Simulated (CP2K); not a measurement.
# PM3 run of CH7BFNOSi (SMILES CBO[SiH](N)F)

What is the vertical electron affinity of CH7BFNOSi at PM3? 

Program for the calculation: CP2K 2026.2.

6 further runs of the same task are left out: 2 that didn't finish, 4 set aside as unsound or not needed.

## 1. Starting point

CH7BFNOSi: 13 atoms, total charge 0, spin state singlet. SMILES: `CBO[SiH](N)F`. The shape comes from a force field and isn't a relaxed structure. This is one conformer, not always the lowest.

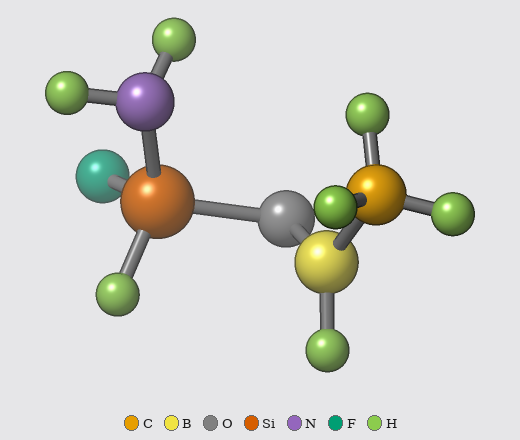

Viewed from a chosen angle; carbon amber, boron yellow, oxygen grey, silicon orange, nitrogen purple, fluorine teal, hydrogen green.

## 2. The energy at PM3

File job.inp:

```
&FORCE_EVAL
 METHOD Quickstep
 &DFT
  &QS
   METHOD PM3
   EPS_DEFAULT 1.0E-10
   &SE
    &COULOMB
     CUTOFF [angstrom] 50
     RC_RANGE [angstrom] 0
    &END
    &EXCHANGE
     CUTOFF [angstrom] 50
     RC_RANGE [angstrom] 0
    &END
   &END
  &END
  &POISSON
   PERIODIC NONE
   POISSON_SOLVER ANALYTIC
  &END
  &SCF
   SCF_GUESS ATOMIC
   EPS_SCF 1.0E-07
   MAX_SCF 150
   ADDED_MOS 2
   &DIAGONALIZATION
    ALGORITHM STANDARD
   &END
   &MIXING
    METHOD DIRECT_P_MIXING
    ALPHA 0.4
   &END
  &END
  &PRINT
   &MOMENTS
    PERIODIC F
    REFERENCE COM
    MAX_MOMENT 1
   &END
   &MO ON
    ENERGIES T
    OCCUPATION_NUMBERS T
    NDIGITS 6
    &EACH
     QS_SCF 0
    &END
    ADD_LAST NUMERIC
   &END
   &HIRSHFELD OFF
   &END
  &END
 &END
 &SUBSYS
  &CELL
   ABC 13.3 16 13.7
   PERIODIC NONE
  &END
  &COORD
   SCALED T
   C    0.47536466   0.36970000   0.47759854
   B    0.42237218   0.43795625   0.54954015
   O    0.37777820   0.51655625   0.51172263
   Si   0.47941729   0.59095625   0.52345255
   N    0.56969549   0.57120625   0.43311679
   F    0.42416165   0.68697500   0.50537956
   H    0.43129699   0.31302500   0.48043796
   H    0.47234962   0.39824375   0.40058394
   H    0.55131203   0.36231875   0.50124088
   H    0.41556015   0.42144375   0.63505839
   H    0.51774060   0.58783750   0.62360584
   H    0.62222180   0.62138750   0.44116788
   H    0.53157519   0.57854375   0.36494161
  &END
 &END
&END
&GLOBAL
 PROJECT job
 RUN_TYPE ENERGY
 PRINT_LEVEL MEDIUM
&END
```

The run is started by

```
$ OMP_NUM_THREADS=1 cp2k.psmp -i job.inp -o job.out
```

The log of the run:

```text
CP2K| version string:                                       CP2K version 2026.2
[...]
 GLOBAL| Method name                                                        CP2K
[...]
 GLOBAL| Run type                                                         ENERGY
[...]
                             - Atoms:                                         13
[...]
                             - Spherical basis functions:                     31
[...]
 Number of electrons:                                                         36
[...]
     1 P_Mix/Diag. 0.40E+00    0.0     0.82423252       -38.8426394624 -3.88E+01
[...]
    18 DIIS/Diag.  0.60E-07    0.0     0.00000008       -46.2041007770 -3.41E-13
  *** SCF run converged in    18 steps ***
  Core-core repulsion energy [eV]:                           2701.37120858290655
  Core Hamiltonian energy [eV]:                             -2053.67695159029063
  Two-electron integral energy [eV]:                        -3809.94355796483796
  Electronic energy [eV]:                                   -3958.64873057271006
  Total energy [eV]:                                        -1257.27752198980306
  Atomic reference energy [eV]:                              1249.22710494677267
  Heat of formation [kcal/mol]:                              -185.64704199631819
[...]
 SE_DIPOLE| Moment [Debye]         -2.12293775      -0.00020329       0.08655792
 SE_DIPOLE| Derivative [a.u.]       0.00000000       0.00000000       0.00000000
 ENERGY| Total FORCE_EVAL ( QS ) energy [hartree]            -46.204100776994309
[...]
```

It took 0.28 s on 1 thread of Arm Neoverse V1, shared host.

## 3. The doublet anion, same level

File qs.inp:

```
&GLOBAL
    PROJECT qs
    RUN_TYPE ENERGY
    PRINT_LEVEL MEDIUM
&END GLOBAL
&FORCE_EVAL
    METHOD Quickstep
    &DFT
        CHARGE -1
        MULTIPLICITY 2
        UNRESTRICTED_KOHN_SHAM T
        ! Quickstep
        &QS
            METHOD PM3
            EPS_DEFAULT 1.0E-10
            &SE
                &COULOMB
                    CUTOFF [angstrom] 50
                    RC_RANGE [angstrom] 0
                &END COULOMB
                &EXCHANGE
                    CUTOFF [angstrom] 50
                    RC_RANGE [angstrom] 0
                &END EXCHANGE
            &END SE
        &END QS
        &POISSON
            PERIODIC NONE
            POISSON_SOLVER ANALYTIC
        &END POISSON
        &SCF
            SCF_GUESS ATOMIC
            EPS_SCF 1.0E-07
            MAX_SCF 50
            &OT ON
                MINIMIZER DIIS
                PRECONDITIONER FULL_ALL
            &END OT
            &OUTER_SCF
                EPS_SCF 1.0E-07
                MAX_SCF 5
            &END OUTER_SCF
        &END SCF
        ! extra output
        &PRINT
            &MOMENTS
                PERIODIC F
                REFERENCE COM
                MAX_MOMENT 1
            &END MOMENTS
            &MO_CUBES
                NLUMO 3
                NHOMO -1
                WRITE_CUBE F
            &END MO_CUBES
            &HIRSHFELD OFF
            &END HIRSHFELD
        &END PRINT
    &END DFT
    &SUBSYS
        &CELL
            ABC [angstrom] 13.3 16 13.7
            PERIODIC NONE
        &END CELL
        &COORD
            SCALED T
            C    0.47536466   0.36970000   0.47759854
            B    0.42237218   0.43795625   0.54954015
            O    0.37777820   0.51655625   0.51172263
            Si   0.47941729   0.59095625   0.52345255
            N    0.56969549   0.57120625   0.43311679
            F    0.42416165   0.68697500   0.50537956
            H    0.43129699   0.31302500   0.48043796
            H    0.47234962   0.39824375   0.40058394
            H    0.55131203   0.36231875   0.50124088
            H    0.41556015   0.42144375   0.63505839
            H    0.51774060   0.58783750   0.62360584
            H    0.62222180   0.62138750   0.44116788
            H    0.53157519   0.57854375   0.36494161
        &END COORD
    &END SUBSYS
&END FORCE_EVAL
```

The run is started by

```
$ OMP_NUM_THREADS=1 cp2k.psmp -i qs.inp -o qs.out
```

The log of the run:

```text
CP2K| version string:                                       CP2K version 2026.2
[...]
 GLOBAL| Method name                                                        CP2K
[...]
 GLOBAL| Run type                                                         ENERGY
[...]
                             - Atoms:                                         13
[...]
                             - Spherical basis functions:                     31
[...]
 Number of electrons:                                                         19
[...]
     1 OT DIIS     0.15E+00    0.0     0.20367045       -39.1330314540 -3.91E+01
[...]
    25 OT DIIS     0.15E+00    0.0     0.00000010       -46.1992590567 -9.55E-12
  *** SCF run converged in    25 steps ***
  Core-core repulsion energy [eV]:                           2701.37120858290655
  Core Hamiltonian energy [eV]:                             -2070.10373351322187
  Two-electron integral energy [eV]:                        -3776.82649430208767
  Electronic energy [eV]:                                   -3958.51698066426570
  Total energy [eV]:                                        -1257.14577208135915
  Atomic reference energy [eV]:                              1249.22710494677267
  Heat of formation [kcal/mol]:                              -182.60881669007742
[...]
 SE_DIPOLE| Moment [Debye]         -3.03927363      -4.25352463       2.11415765
 SE_DIPOLE| Derivative [a.u.]       0.00000000       0.00000000       0.00000000
 *** WARNING in qs_scf_post_se.F:140 :: Printing of MO cube files not ***
 *** implemented for Semi-Empirical method.                           ***
 ENERGY| Total FORCE_EVAL ( QS ) energy [hartree]            -46.199259056737134
[...]
```

Wall time 1.5 s (1 thread of Arm Neoverse V1, shared host).

## 4. Outcome

Level: PM3.

```
                                         quantity            value
                  singlet CH7BFNOSi: total energy     -46.20410 Eh
                 singlet CH7BFNOSi: dipole moment           2.12 D
                   singlet CH7BFNOSi: HOMO energy        -10.01 eV
                   singlet CH7BFNOSi: LUMO energy          0.36 eV
                 singlet CH7BFNOSi: HOMO–LUMO gap         10.37 eV
             singlet CH7BFNOSi: heat of formation  -185.6 kcal/mol
                      doublet anion: total energy     -46.19926 Eh
                 doublet anion: heat of formation  -182.6 kcal/mol
vertical electron affinity (to the doublet anion)        -0.132 eV
```

In words: The anion lies 0.13 eV (3.0 kcal/mol) above the neutral: the electron isn't bound at this level.
